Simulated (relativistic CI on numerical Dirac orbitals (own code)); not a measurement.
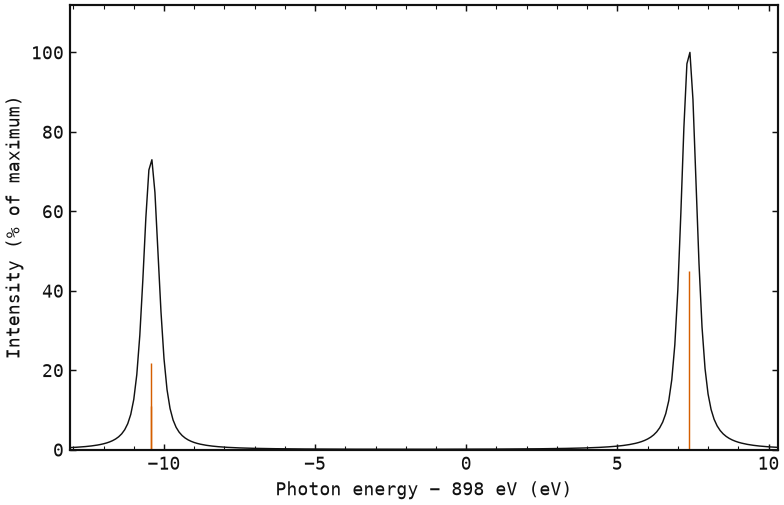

M₄,₅ X-ray absorption of Ce⁴⁺, [Xe], in a field of D3h symmetry with B20 = 300, B40 = −620, B60 = −780, B66 = 440 cm⁻¹ (Wybourne parameters). Sticks are the strongest transitions, on a scale of their own. Multiplet model: relativistic Dirac–Coulomb–Breit theory, one configuration a step, Slater integrals scaled by 0.7, 10 K, Voigt broadening (Lorentzian 0.36 eV, Gaussian 0.4 eV full widths), computed with a radial Dirac CI code.

> What does the spectrum show?

The main maxima lie at 887.6 eV (73) and 905.4 eV (100), heights in % of the largest; the centroid is at 897.8 eV. The lower edge holds 0.42 of the intensity (branching ratio, edges parted at 896 eV), and the core spin-orbit splitting of the orbitals is 19.3 eV. The ground state has S = 0.00.

Note: free-ion energies, so absolute edge positions are off by a few eV from solids.
